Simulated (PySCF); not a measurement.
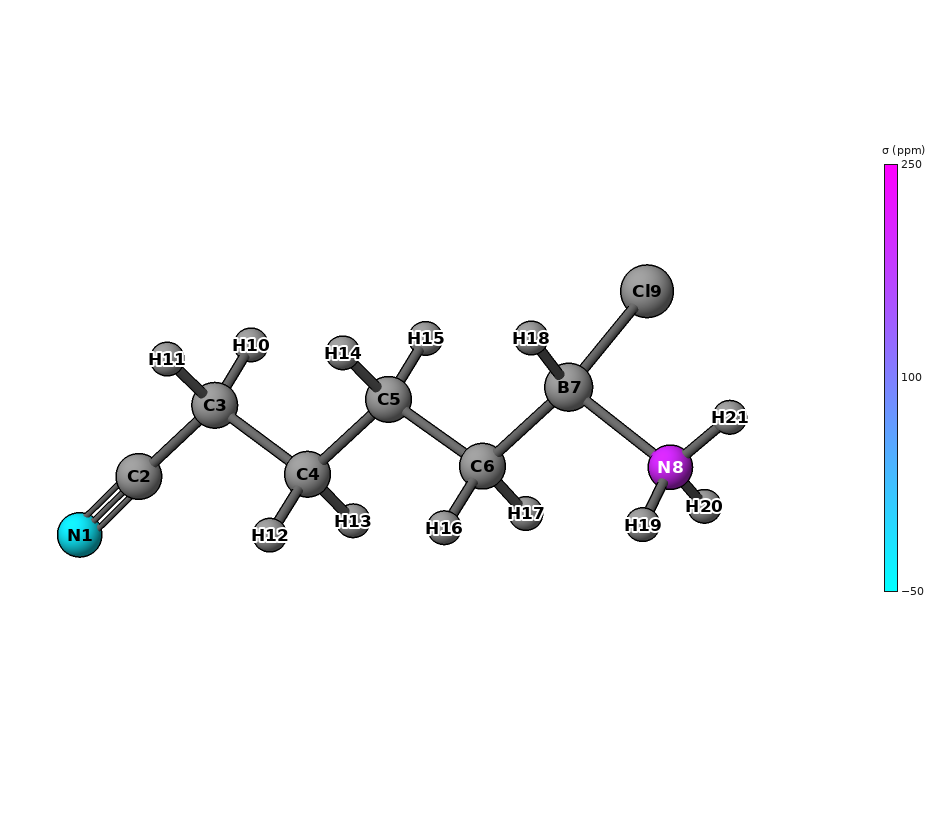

Atoms are coloured by their isotropic NMR shieldings (N only, the others grey). The geometry was computed by an optimisation with GFN2-xTB. No frequency run is at hand to confirm it as a minimum. Properties computed with GIAO PBE0/pcSseg-1 NMR shielding, non-relativistic, gas phase (PySCF 2.14.0).

List the isotropic NMR shieldings of the N atoms.

| atom | σ (ppm) |
| --- | --- |
| N1 | −27.7 |
| N8 | 201.8 |

The geometry is semi-empirical. Around B such bond lengths and angles can be off by a tenth of an ångström or more and by several degrees, and values that hang on the shape move with them.

Cost: the PBE0/pcSseg-1 NMR shielding run behind this (21 atoms in its input) took 71 s on one thread of Arm Neoverse N1, with a peak memory of 0.9 GiB. The host was shared with other jobs, which can slow a run.
